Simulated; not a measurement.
The Pu⁸³⁺ ion in the configuration [Ne] 3s1. Theory: scalar-relativistic Kohn-Sham, PBE, spin-unpolarised, spherical densities, point nucleus (computed with the in-house radial solver).

Wanted: the radial probability densities P² of 1s and 2s.

1s: outer maximum at 0.00779 bohr, ⟨r⟩ = 0.0132 bohr, 0 nodes, eigenvalue −131.0 keV; 2s: outer maximum at 0.0464 bohr, ⟨r⟩ = 0.0547 bohr, 1 node, eigenvalue −31.21 keV.

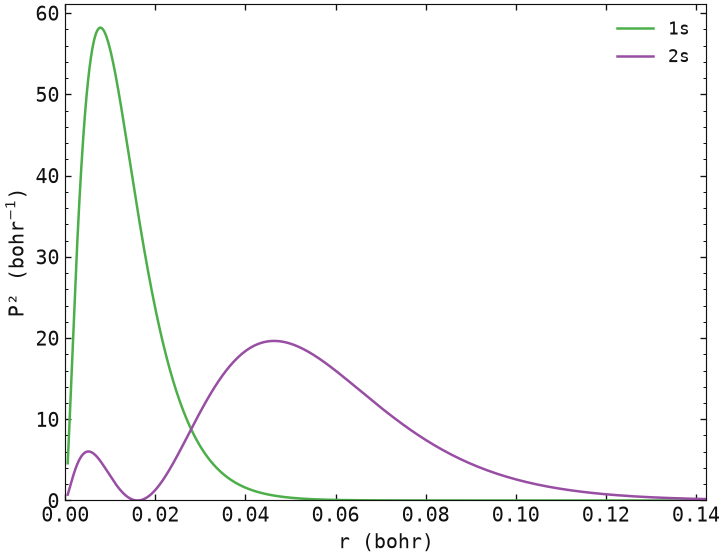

Run time: the run behind this took 0.07 s of wall time on one thread (processor not recorded).
